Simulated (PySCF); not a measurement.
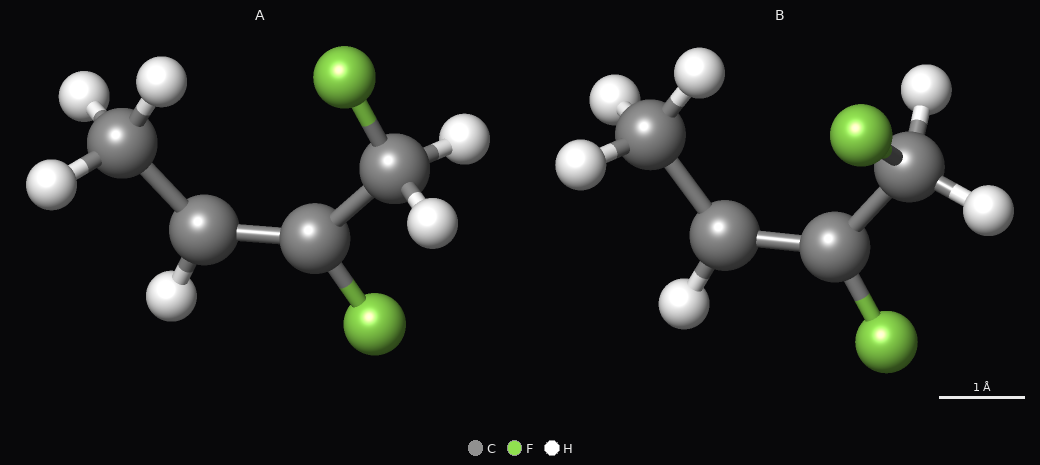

Two geometries of C$_{4}$H$_{6}$F$_{2}$, drawn at one scale. One is the start of a relaxation, the other its converged end. The picture is a ball-and-stick view, seen at a tilt.

The calculation used PySCF 2.14.0, density-fitted response routines, PBE0-D3(BJ)/def2-SVP geometry optimisation, gas phase. 

Question: Which one is relaxed?

Answer: Structure A is the relaxed one. The start comes from GFN2-xTB. Its atoms were then displaced at random by about 0.01 Å. After 17 geometry steps the energy has fallen by 2.74 kcal/mol. The largest moves after the best rigid fit, 0.91 Å, are those of F and H atoms. By element the largest moves are F 0.91 Å, H 0.90 Å, C 0.18 Å. Near-neighbour distances that change, for instance: C–C 1.521 → 1.492 Å, C–H 1.080 → 1.105 Å, C–F 1.374 → 1.364 Å, C–F 1.336 → 1.346 Å. Among the angles between lasting bonds that change: F–C–C 114.5° → 107.9°, C–C–C 128.2° → 132.7°, C–C–H 112.5° → 108.5°. Among other motions, groups turn about C–C by about 50°.

The PBE0-D3(BJ)/def2-SVP geometry optimisation behind this (12 atoms in its input) took 75 s (wall time) on one thread of Arm Neoverse V2, with a peak memory of 0.47 GiB. The host was shared with other jobs.
